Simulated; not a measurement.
# States layer by layer in Se/Cu(100)

The density of states of Se/Cu(100), projected onto the atoms of each layer (PBE, 6 × 6 k-points in the plane). Symbols along the top name the layers, the dashed line is the Fermi level. The brightest or darkest 1 % of values share one colour.

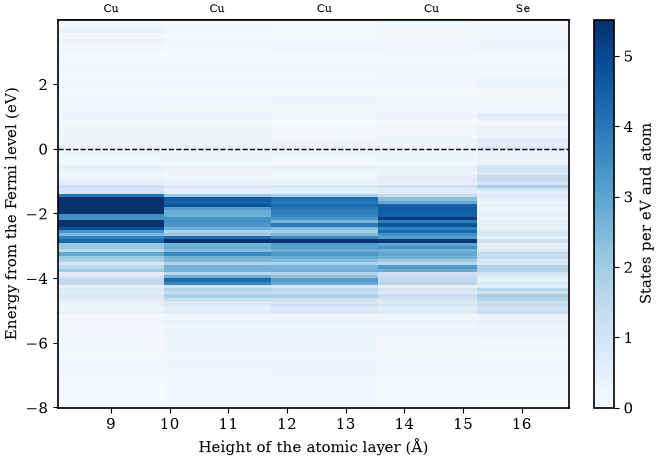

Within 1 eV of the Fermi level the Se layer at 16.0 Å (one atom a cell, where full layers have four) has the most states, 0.59 per eV and atom, and the Cu layer at 12.6 Å the fewest, 0.23. There is one Se atom to 26.1 Å² of surface. Se sits on the upper face alone, in hollows; whether it would rather sit elsewhere isn't told here. The lower face is bare.

Unless a measurement is named, the values are calculated.

Cost of the run (relaxation of atoms and DOS, PBE, Cu16Se, 17 atoms, k-mesh 6×6×1, cutoff 420 eV): 3.3 min of wall time on 4 threads of Arm Neoverse V1, shared host.
